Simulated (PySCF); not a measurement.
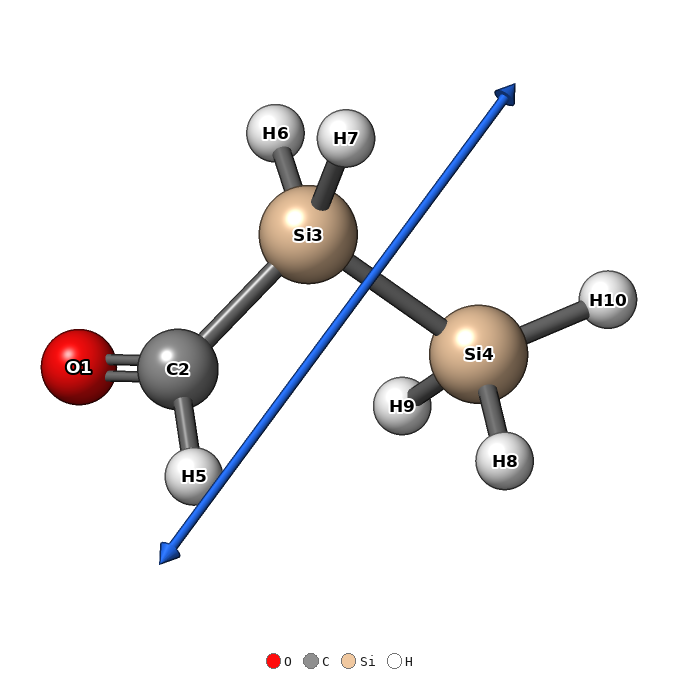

The double arrow shows the direction of the transition dipole to excited singlet state 3 (its length means nothing). Geometry: a distorted geometry made from a computed GFN2-xTB structure, not a minimum. Method: TDDFT CAM-B3LYP/def2-SVPD, vertical, gas phase, core orbitals frozen in the response (PySCF 2.14.0).

Give its energy, strength and character.

6.35 eV (195 nm), oscillator strength 0.12, mainly HOMO → LUMO+1 (weight 0.74); transition dipole 2.25 D.

The TDDFT CAM-B3LYP/def2-SVPD run behind this (10 atoms in its input) took 8 s (wall time) on one thread (processor not recorded).
